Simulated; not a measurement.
## Molecular dynamics, with input and output: GaH5O (part 1 of 3)

- system: GaH5O
- method: RKS BLYP-D4/def2-SVP

It belongs to a series of runs on one base structure; here: dynamics from the highest image of the converged band. Figures and captions count atoms from 1; the log counts them from 0 in places.

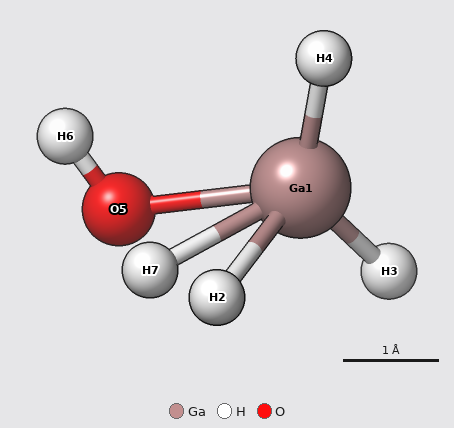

Figure 1. The structure as given in the input (ball-and-stick view, seen on its broad side; atoms are numbered from 1 in the order of the input). Sticks mark near contacts. Bond lengths as drawn: Ga–H 1.57 to 1.89 Å, Ga–O 2.01 Å and H–O 0.98 Å.

**The input**
```yaml
crystal:
  periodic: [false, false, false]
  atoms:
    - { symbol: Ga, position_ang: [0.042529, -0.192958, -0.165584] }
    - { symbol: H, position_ang: [-0.011849, -0.097454, 1.721817] }
    - { symbol: H, position_ang: [1.454769, 0.304955, -0.625704] }
    - { symbol: H, position_ang: [-1.406571, 0.127354, -0.688725] }
    - { symbol: O, position_ang: [0.190291, -2.046689, 0.595608] }
    - { symbol: H, position_ang: [-0.64183, -2.560307, 0.533102] }
    - { symbol: H, position_ang: [0.045062, -1.0827, 1.497084] }
basis:
  gaussian: { orbitals: def2-SVP }
hamiltonian:
  xc: blyp
  dispersion: d4
md:
  timestep: 0.5
  n_steps: 200
  ensemble: nve
  temperature: 100.0
  initial_velocities: maxwell_boltzmann
  seed: 9563
```

Machine: 2 threads of Arm Neoverse V2, 24 GiB of memory available, shared host.

Command:
```bash
dft run input.yaml --threads 2 --pin off --max-ram 3072MiB --backend cpu --events-out ev --progress --plain --runs-dir out
```

**What the program printed**
```
Engine: dft, aarch64-unknown-linux-gnu
Functional definition: BLYP
  parameter beta = 0.0042
  parameter a = 0.04918
  parameter b = 0.132
  parameter c = 0.2533
  parameter d = 0.349
  exchange = b88_x(beta = beta)
  correlation = lyp_c(a = a, b = b, c = c, d = d)
788 factors; their error is unknown
mean field evaluation 1: about -54491.0544 eV, gradient 6.5e1 eV
mean field evaluation 2: about -54414.4267 eV, gradient 1.8e2 eV
mean field evaluation 4: about -54497.5495 eV, gradient 1.8e1 eV
mean field evaluation 8: about -54497.9747 eV, gradient 2.2e-1 eV
mean field evaluation 16: about -54497.9451 eV, gradient 4.5e-5 eV
mean field -54497.94513542 eV, -2002.7625436926 hartree, gradient 4.5e-5 eV, S^2 0.000000; 0 other end points of the search recorded, 0 dependent functions left out
the calculation of the forces begins
reference -54497.94544495 eV, -2002.7625550678 hartree; 22, 22 occupied and 49, 49 virtual orbitals, 788 factors
md step     0: t =     0.00 fs  T =   100.0 K  F+E_penalty+E_count = -54498.14795909 eV  E_kin = 0.064630 eV  conserved = -54498.08332909 eV  (26 SCF iters)
these checks for a lower state are left out or cut short: starts, cluster_reference, orbital_swaps, neighbouring_geometries, increment
788 factors; their error is unknown
mean field -54497.94496965 eV, -2002.7625376008 hartree, gradient 5.9e-6 eV, S^2 0.000000; 0 other end points of the search recorded, 0 dependent functions left out
the calculation of the forces begins
reference -54497.94527898 eV, -2002.7625489684 hartree; 22, 22 occupied and 49, 49 virtual orbitals, 788 factors
md step     1: t =     0.50 fs  T =    98.6 K  F+E_penalty+E_count = -54498.14704476 eV  E_kin = 0.063721 eV  conserved = -54498.08332336 eV  (30 SCF iters)
[... from here on the SCF iterations and repeated set-up lines of each step are left out, up to the last step ...]
md step     2: t =     1.00 fs  T =    94.5 K  F+E_penalty+E_count = -54498.14437854 eV  E_kin = 0.061071 eV  conserved = -54498.08330708 eV  (30 SCF iters)
md step     3: t =     1.50 fs  T =    88.1 K  F+E_penalty+E_count = -54498.14021811 eV  E_kin = 0.056935 eV  conserved = -54498.08328302 eV  (30 SCF iters)
md step     4: t =     2.00 fs  T =    80.0 K  F+E_penalty+E_count = -54498.13494843 eV  E_kin = 0.051694 eV  conserved = -54498.08325401 eV  (30 SCF iters)
md step     5: t =     2.50 fs  T =    70.9 K  F+E_penalty+E_count = -54498.12902883 eV  E_kin = 0.045805 eV  conserved = -54498.08322375 eV  (29 SCF iters)
md step     6: t =     3.00 fs  T =    61.5 K  F+E_penalty+E_count = -54498.12293716 eV  E_kin = 0.039742 eV  conserved = -54498.08319524 eV  (29 SCF iters)
md step     7: t =     3.50 fs  T =    52.5 K  F+E_penalty+E_count = -54498.11712629 eV  E_kin = 0.033956 eV  conserved = -54498.08316987 eV  (29 SCF iters)
md step     8: t =     4.00 fs  T =    44.6 K  F+E_penalty+E_count = -54498.11200005 eV  E_kin = 0.028852 eV  conserved = -54498.08314813 eV  (29 SCF iters)
md step     9: t =     4.50 fs  T =    38.3 K  F+E_penalty+E_count = -54498.10790435 eV  E_kin = 0.024774 eV  conserved = -54498.08313003 eV  (30 SCF iters)
md step    10: t =     5.00 fs  T =    34.1 K  F+E_penalty+E_count = -54498.10512650 eV  E_kin = 0.022011 eV  conserved = -54498.08311568 eV  (29 SCF iters)
md step    11: t =     5.50 fs  T =    32.2 K  F+E_penalty+E_count = -54498.10389273 eV  E_kin = 0.020787 eV  conserved = -54498.08310579 eV  (29 SCF iters)
md step    12: t =     6.00 fs  T =    32.9 K  F+E_penalty+E_count = -54498.10435766 eV  E_kin = 0.021256 eV  conserved = -54498.08310164 eV  (30 SCF iters)
md step    13: t =     6.50 fs  T =    36.3 K  F+E_penalty+E_count = -54498.10658459 eV  E_kin = 0.023480 eV  conserved = -54498.08310499 eV  (29 SCF iters)
md step    14: t =     7.00 fs  T =    42.4 K  F+E_penalty+E_count = -54498.11052172 eV  E_kin = 0.027405 eV  conserved = -54498.08311673 eV  (30 SCF iters)
md step    15: t =     7.50 fs  T =    50.8 K  F+E_penalty+E_count = -54498.11598729 eV  E_kin = 0.032850 eV  conserved = -54498.08313681 eV  (30 SCF iters)
md step    16: t =     8.00 fs  T =    61.1 K  F+E_penalty+E_count = -54498.12267461 eV  E_kin = 0.039512 eV  conserved = -54498.08316305 eV  (30 SCF iters)
md step    17: t =     8.50 fs  T =    72.7 K  F+E_penalty+E_count = -54498.13018794 eV  E_kin = 0.046997 eV  conserved = -54498.08319103 eV  (27 SCF iters)
md step    18: t =     9.00 fs  T =    84.9 K  F+E_penalty+E_count = -54498.13810810 eV  E_kin = 0.054892 eV  conserved = -54498.08321614 eV  (29 SCF iters)
md step    19: t =     9.50 fs  T =    97.2 K  F+E_penalty+E_count = -54498.14606983 eV  E_kin = 0.062836 eV  conserved = -54498.08323343 eV  (30 SCF iters)
md step    20: t =    10.00 fs  T =   109.2 K  F+E_penalty+E_count = -54498.15383510 eV  E_kin = 0.070596 eV  conserved = -54498.08323942 eV  (29 SCF iters)
md step    21: t =    10.50 fs  T =   120.9 K  F+E_penalty+E_count = -54498.16134472 eV  E_kin = 0.078111 eV  conserved = -54498.08323407 eV  (28 SCF iters)
md step    22: t =    11.00 fs  T =   132.3 K  F+E_penalty+E_count = -54498.16873448 eV  E_kin = 0.085517 eV  conserved = -54498.08321770 eV  (29 SCF iters)
md step    23: t =    11.50 fs  T =   144.1 K  F+E_penalty+E_count = -54498.17632529 eV  E_kin = 0.093132 eV  conserved = -54498.08319368 eV  (29 SCF iters)
md step    24: t =    12.00 fs  T =   156.9 K  F+E_penalty+E_count = -54498.18457939 eV  E_kin = 0.101412 eV  conserved = -54498.08316772 eV  (29 SCF iters)
md step    25: t =    12.50 fs  T =   171.6 K  F+E_penalty+E_count = -54498.19402528 eV  E_kin = 0.110877 eV  conserved = -54498.08314790 eV  (29 SCF iters)
md step    26: t =    13.00 fs  T =   188.8 K  F+E_penalty+E_count = -54498.20514737 eV  E_kin = 0.122002 eV  conserved = -54498.08314565 eV  (29 SCF iters, 3 dispersion substeps)
md step    27: t =    13.50 fs  T =   209.0 K  F+E_penalty+E_count = -54498.21823519 eV  E_kin = 0.135061 eV  conserved = -54498.08317462 eV  (28 SCF iters, 3 dispersion substeps)
md step    28: t =    14.00 fs  T =   232.0 K  F+E_penalty+E_count = -54498.23320472 eV  E_kin = 0.149957 eV  conserved = -54498.08324774 eV  (29 SCF iters, 3 dispersion substeps)
md step    29: t =    14.50 fs  T =   257.0 K  F+E_penalty+E_count = -54498.24944070 eV  E_kin = 0.166072 eV  conserved = -54498.08336902 eV  (29 SCF iters, 3 dispersion substeps)
md step    30: t =    15.00 fs  T =   282.0 K  F+E_penalty+E_count = -54498.26577910 eV  E_kin = 0.182260 eV  conserved = -54498.08351917 eV  (28 SCF iters, 3 dispersion substeps)
md step    31: t =    15.50 fs  T =   305.1 K  F+E_penalty+E_count = -54498.28082881 eV  E_kin = 0.197188 eV  conserved = -54498.08364050 eV  (29 SCF iters, 3 dispersion substeps)
md step    32: t =    16.00 fs  T =   325.2 K  F+E_penalty+E_count = -54498.29381918 eV  E_kin = 0.210180 eV  conserved = -54498.08363963 eV  (28 SCF iters, 3 dispersion substeps)
md step    33: t =    16.50 fs  T =   344.2 K  F+E_penalty+E_count = -54498.30587595 eV  E_kin = 0.222440 eV  conserved = -54498.08343641 eV  (27 SCF iters, 3 dispersion substeps)
md step    34: t =    17.00 fs  T =   368.1 K  F+E_penalty+E_count = -54498.32097821 eV  E_kin = 0.237918 eV  conserved = -54498.08306002 eV  (27 SCF iters, 3 dispersion substeps)
md step    35: t =    17.50 fs  T =   406.2 K  F+E_penalty+E_count = -54498.34525817 eV  E_kin = 0.262541 eV  conserved = -54498.08271739 eV  (28 SCF iters, 3 dispersion substeps)
md step    36: t =    18.00 fs  T =   466.0 K  F+E_penalty+E_count = -54498.38385232 eV  E_kin = 0.301152 eV  conserved = -54498.08270016 eV  (26 SCF iters, 3 dispersion substeps)
md step    37: t =    18.50 fs  T =   547.2 K  F+E_penalty+E_count = -54498.43676621 eV  E_kin = 0.353625 eV  conserved = -54498.08314103 eV  (27 SCF iters, 3 dispersion substeps)
md step    38: t =    19.00 fs  T =   639.5 K  F+E_penalty+E_count = -54498.49715506 eV  E_kin = 0.413293 eV  conserved = -54498.08386167 eV  (27 SCF iters, 3 dispersion substeps)
md step    39: t =    19.50 fs  T =   726.5 K  F+E_penalty+E_count = -54498.55402793 eV  E_kin = 0.469523 eV  conserved = -54498.08450542 eV  (28 SCF iters, 3 dispersion substeps)
md step    40: t =    20.00 fs  T =   793.3 K  F+E_penalty+E_count = -54498.59750218 eV  E_kin = 0.512699 eV  conserved = -54498.08480317 eV  (27 SCF iters, 3 dispersion substeps)
md step    41: t =    20.50 fs  T =   832.7 K  F+E_penalty+E_count = -54498.62287470 eV  E_kin = 0.538172 eV  conserved = -54498.08470269 eV  (27 SCF iters, 3 dispersion substeps)
md step    42: t =    21.00 fs  T =   846.7 K  F+E_penalty+E_count = -54498.63155949 eV  E_kin = 0.547246 eV  conserved = -54498.08431397 eV  (27 SCF iters, 3 dispersion substeps)
md step    43: t =    21.50 fs  T =   844.4 K  F+E_penalty+E_count = -54498.62953899 eV  E_kin = 0.545741 eV  conserved = -54498.08379766 eV  (27 SCF iters, 3 dispersion substeps)
md step    44: t =    22.00 fs  T =   838.1 K  F+E_penalty+E_count = -54498.62492466 eV  E_kin = 0.541633 eV  conserved = -54498.08329177 eV  (27 SCF iters, 3 dispersion substeps)
md step    45: t =    22.50 fs  T =   839.9 K  F+E_penalty+E_count = -54498.62574759 eV  E_kin = 0.542850 eV  conserved = -54498.08289787 eV  (24 SCF iters, 3 dispersion substeps)
md step    46: t =    23.00 fs  T =   859.7 K  F+E_penalty+E_count = -54498.63830536 eV  E_kin = 0.555619 eV  conserved = -54498.08268605 eV  (25 SCF iters, 3 dispersion substeps)
md step    47: t =    23.50 fs  T =   902.5 K  F+E_penalty+E_count = -54498.66598397 eV  E_kin = 0.583273 eV  conserved = -54498.08271078 eV  (25 SCF iters, 3 dispersion substeps)
md step    48: t =    24.00 fs  T =   967.6 K  F+E_penalty+E_count = -54498.70837835 eV  E_kin = 0.625368 eV  conserved = -54498.08301010 eV  (24 SCF iters, 3 dispersion substeps)
md step    49: t =    24.50 fs  T =  1047.8 K  F+E_penalty+E_count = -54498.76074615 eV  E_kin = 0.677165 eV  conserved = -54498.08358140 eV  (24 SCF iters, 3 dispersion substeps)
md step    50: t =    25.00 fs  T =  1129.3 K  F+E_penalty+E_count = -54498.81418936 eV  E_kin = 0.729862 eV  conserved = -54498.08432763 eV  (24 SCF iters, 3 dispersion substeps)
md step    51: t =    25.50 fs  T =  1195.1 K  F+E_penalty+E_count = -54498.85735770 eV  E_kin = 0.772362 eV  conserved = -54498.08499521 eV  (24 SCF iters, 3 dispersion substeps)
md step    52: t =    26.00 fs  T =  1230.6 K  F+E_penalty+E_count = -54498.88049708 eV  E_kin = 0.795317 eV  conserved = -54498.08518021 eV  (24 SCF iters, 3 dispersion substeps)
md step    53: t =    26.50 fs  T =  1233.0 K  F+E_penalty+E_count = -54498.88146576 eV  E_kin = 0.796917 eV  conserved = -54498.08454910 eV  (24 SCF iters, 3 dispersion substeps)
md step    54: t =    27.00 fs  T =  1217.6 K  F+E_penalty+E_count = -54498.87020257 eV  E_kin = 0.786918 eV  conserved = -54498.08328463 eV  (24 SCF iters, 3 dispersion substeps)
md step    55: t =    27.50 fs  T =  1211.7 K  F+E_penalty+E_count = -54498.86541950 eV  E_kin = 0.783141 eV  conserved = -54498.08227861 eV  (24 SCF iters, 3 dispersion substeps)
md step    56: t =    28.00 fs  T =  1236.5 K  F+E_penalty+E_count = -54498.88160803 eV  E_kin = 0.799173 eV  conserved = -54498.08243526 eV  (23 SCF iters, 3 dispersion substeps)
md step    57: t =    28.50 fs  T =  1288.6 K  F+E_penalty+E_count = -54498.91645325 eV  E_kin = 0.832796 eV  conserved = -54498.08365691 eV  (25 SCF iters, 3 dispersion substeps)
md step    58: t =    29.00 fs  T =  1341.9 K  F+E_penalty+E_count = -54498.95223874 eV  E_kin = 0.867289 eV  conserved = -54498.08494951 eV  (23 SCF iters, 3 dispersion substeps)
md step    59: t =    29.50 fs  T =  1368.3 K  F+E_penalty+E_count = -54498.96979951 eV  E_kin = 0.884302 eV  conserved = -54498.08549776 eV  (23 SCF iters, 3 dispersion substeps)
md step    60: t =    30.00 fs  T =  1354.4 K  F+E_penalty+E_count = -54498.96059442 eV  E_kin = 0.875380 eV  conserved = -54498.08521448 eV  (23 SCF iters, 3 dispersion substeps)
md step    61: t =    30.50 fs  T =  1306.1 K  F+E_penalty+E_count = -54498.92860260 eV  E_kin = 0.844134 eV  conserved = -54498.08446906 eV  (24 SCF iters, 3 dispersion substeps)
md step    62: t =    31.00 fs  T =  1240.2 K  F+E_penalty+E_count = -54498.88522756 eV  E_kin = 0.801573 eV  conserved = -54498.08365428 eV  (24 SCF iters, 3 dispersion substeps)
md step    63: t =    31.50 fs  T =  1176.4 K  F+E_penalty+E_count = -54498.84332036 eV  E_kin = 0.760310 eV  conserved = -54498.08301059 eV  (23 SCF iters, 3 dispersion substeps)
md step    64: t =    32.00 fs  T =  1130.4 K  F+E_penalty+E_count = -54498.81324775 eV  E_kin = 0.730608 eV  conserved = -54498.08263990 eV  (23 SCF iters, 3 dispersion substeps)
md step    65: t =    32.50 fs  T =  1111.7 K  F+E_penalty+E_count = -54498.80105993 eV  E_kin = 0.718488 eV  conserved = -54498.08257195 eV  (24 SCF iters, 3 dispersion substeps)
md step    66: t =    33.00 fs  T =  1121.9 K  F+E_penalty+E_count = -54498.80787271 eV  E_kin = 0.725062 eV  conserved = -54498.08281045 eV  (24 SCF iters, 3 dispersion substeps)
md step    67: t =    33.50 fs  T =  1155.0 K  F+E_penalty+E_count = -54498.82979172 eV  E_kin = 0.746452 eV  conserved = -54498.08333966 eV  (24 SCF iters, 3 dispersion substeps)
md step    68: t =    34.00 fs  T =  1197.9 K  F+E_penalty+E_count = -54498.85828210 eV  E_kin = 0.774192 eV  conserved = -54498.08408965 eV  (25 SCF iters, 3 dispersion substeps)
md step    69: t =    34.50 fs  T =  1232.6 K  F+E_penalty+E_count = -54498.88150306 eV  E_kin = 0.796634 eV  conserved = -54498.08486914 eV  (24 SCF iters, 3 dispersion substeps)
md step    70: t =    35.00 fs  T =  1241.2 K  F+E_penalty+E_count = -54498.88753796 eV  E_kin = 0.802220 eV  conserved = -54498.08531839 eV  (24 SCF iters, 3 dispersion substeps)
md step    71: t =    35.50 fs  T =  1214.6 K  F+E_penalty+E_count = -54498.86998897 eV  E_kin = 0.784971 eV  conserved = -54498.08501765 eV  (23 SCF iters, 3 dispersion substeps)
md step    72: t =    36.00 fs  T =  1160.7 K  F+E_penalty+E_count = -54498.83401086 eV  E_kin = 0.750148 eV  conserved = -54498.08386282 eV  (24 SCF iters, 3 dispersion substeps)
md step    73: t =    36.50 fs  T =  1105.8 K  F+E_penalty+E_count = -54498.79714913 eV  E_kin = 0.714660 eV  conserved = -54498.08248913 eV  (24 SCF iters, 3 dispersion substeps)
md step    74: t =    37.00 fs  T =  1079.4 K  F+E_penalty+E_count = -54498.77959213 eV  E_kin = 0.697602 eV  conserved = -54498.08199024 eV  (25 SCF iters, 3 dispersion substeps)
md step    75: t =    37.50 fs  T =  1092.0 K  F+E_penalty+E_count = -54498.78855952 eV  E_kin = 0.705741 eV  conserved = -54498.08281826 eV  (24 SCF iters, 3 dispersion substeps)
md step    76: t =    38.00 fs  T =  1126.0 K  F+E_penalty+E_count = -54498.81197921 eV  E_kin = 0.727733 eV  conserved = -54498.08424664 eV  (25 SCF iters, 3 dispersion substeps)
md step    77: t =    38.50 fs  T =  1150.2 K  F+E_penalty+E_count = -54498.82859459 eV  E_kin = 0.743373 eV  conserved = -54498.08522116 eV  (25 SCF iters, 3 dispersion substeps)
md step    78: t =    39.00 fs  T =  1141.8 K  F+E_penalty+E_count = -54498.82322987 eV  E_kin = 0.737916 eV  conserved = -54498.08531351 eV  (26 SCF iters, 3 dispersion substeps)
md step    79: t =    39.50 fs  T =  1096.9 K  F+E_penalty+E_count = -54498.79370620 eV  E_kin = 0.708957 eV  conserved = -54498.08474925 eV  (25 SCF iters, 3 dispersion substeps)
md step    80: t =    40.00 fs  T =  1027.7 K  F+E_penalty+E_count = -54498.74814359 eV  E_kin = 0.664197 eV  conserved = -54498.08394631 eV  (25 SCF iters, 3 dispersion substeps)
md step    81: t =    40.50 fs  T =   952.5 K  F+E_penalty+E_count = -54498.69883957 eV  E_kin = 0.615627 eV  conserved = -54498.08321296 eV  (24 SCF iters, 3 dispersion substeps)
md step    82: t =    41.00 fs  T =   889.2 K  F+E_penalty+E_count = -54498.65736870 eV  E_kin = 0.574667 eV  conserved = -54498.08270169 eV  (24 SCF iters, 3 dispersion substeps)
md step    83: t =    41.50 fs  T =   850.2 K  F+E_penalty+E_count = -54498.63193370 eV  E_kin = 0.549462 eV  conserved = -54498.08247181 eV  (25 SCF iters, 3 dispersion substeps)
md step    84: t =    42.00 fs  T =   841.2 K  F+E_penalty+E_count = -54498.62623141 eV  E_kin = 0.543684 eV  conserved = -54498.08254746 eV  (25 SCF iters, 3 dispersion substeps)
md step    85: t =    42.50 fs  T =   860.4 K  F+E_penalty+E_count = -54498.63899661 eV  E_kin = 0.556058 eV  conserved = -54498.08293862 eV  (25 SCF iters, 3 dispersion substeps)
md step    86: t =    43.00 fs  T =   897.9 K  F+E_penalty+E_count = -54498.66392662 eV  E_kin = 0.580311 eV  conserved = -54498.08361575 eV  (25 SCF iters, 3 dispersion substeps)
md step    87: t =    43.50 fs  T =   937.5 K  F+E_penalty+E_count = -54498.69037527 eV  E_kin = 0.605933 eV  conserved = -54498.08444251 eV  (24 SCF iters, 3 dispersion substeps)
md step    88: t =    44.00 fs  T =   960.3 K  F+E_penalty+E_count = -54498.70577496 eV  E_kin = 0.620670 eV  conserved = -54498.08510463 eV  (25 SCF iters, 3 dispersion substeps)
md step    89: t =    44.50 fs  T =   952.4 K  F+E_penalty+E_count = -54498.70067229 eV  E_kin = 0.615527 eV  conserved = -54498.08514527 eV  (25 SCF iters, 3 dispersion substeps)
md step    90: t =    45.00 fs  T =   914.7 K  F+E_penalty+E_count = -54498.67547274 eV  E_kin = 0.591202 eV  conserved = -54498.08427096 eV  (25 SCF iters, 3 dispersion substeps)
md step    91: t =    45.50 fs  T =   868.4 K  F+E_penalty+E_count = -54498.64408252 eV  E_kin = 0.561215 eV  conserved = -54498.08286777 eV  (27 SCF iters, 3 dispersion substeps)
md step    92: t =    46.00 fs  T =   844.0 K  F+E_penalty+E_count = -54498.62749884 eV  E_kin = 0.545473 eV  conserved = -54498.08202573 eV  (27 SCF iters, 3 dispersion substeps)
md step    93: t =    46.50 fs  T =   859.4 K  F+E_penalty+E_count = -54498.63795298 eV  E_kin = 0.555414 eV  conserved = -54498.08253945 eV  (27 SCF iters, 3 dispersion substeps)
md step    94: t =    47.00 fs  T =   903.4 K  F+E_penalty+E_count = -54498.66780274 eV  E_kin = 0.583844 eV  conserved = -54498.08395888 eV  (27 SCF iters, 3 dispersion substeps)
md step    95: t =    47.50 fs  T =   944.9 K  F+E_penalty+E_count = -54498.69583740 eV  E_kin = 0.610705 eV  conserved = -54498.08513232 eV  (27 SCF iters, 3 dispersion substeps)
md step    96: t =    48.00 fs  T =   956.8 K  F+E_penalty+E_count = -54498.70377850 eV  E_kin = 0.618380 eV  conserved = -54498.08539807 eV  (27 SCF iters, 3 dispersion substeps)
md step    97: t =    48.50 fs  T =   930.9 K  F+E_penalty+E_count = -54498.68654341 eV  E_kin = 0.601656 eV  conserved = -54498.08488718 eV  (27 SCF iters, 3 dispersion substeps)
md step    98: t =    49.00 fs  T =   877.4 K  F+E_penalty+E_count = -54498.65111530 eV  E_kin = 0.567058 eV  conserved = -54498.08405751 eV  (27 SCF iters, 3 dispersion substeps)
md step    99: t =    49.50 fs  T =   814.9 K  F+E_penalty+E_count = -54498.60996604 eV  E_kin = 0.526681 eV  conserved = -54498.08328497 eV  (26 SCF iters, 3 dispersion substeps)
md step   100: t =    50.00 fs  T =   761.9 K  F+E_penalty+E_count = -54498.57519349 eV  E_kin = 0.492441 eV  conserved = -54498.08275207 eV  (27 SCF iters, 3 dispersion substeps)
md step   101: t =    50.50 fs  T =   731.6 K  F+E_penalty+E_count = -54498.55537398 eV  E_kin = 0.472862 eV  conserved = -54498.08251221 eV  (27 SCF iters, 3 dispersion substeps)
md step   102: t =    51.00 fs  T =   730.1 K  F+E_penalty+E_count = -54498.55445576 eV  E_kin = 0.471887 eV  conserved = -54498.08256910 eV  (26 SCF iters, 3 dispersion substeps)
md step   103: t =    51.50 fs  T =   756.1 K  F+E_penalty+E_count = -54498.57157061 eV  E_kin = 0.488656 eV  conserved = -54498.08291489 eV  (26 SCF iters, 3 dispersion substeps)
md step   104: t =    52.00 fs  T =   801.0 K  F+E_penalty+E_count = -54498.60117849 eV  E_kin = 0.517658 eV  conserved = -54498.08352069 eV  (27 SCF iters, 3 dispersion substeps)
```

Timing: the BLYP-D4/def2-SVP dynamics run behind this (7 atoms in its input) took 2.7 min (wall time) on 2 threads of Arm Neoverse V2. The machine was shared, and the program was a development build.
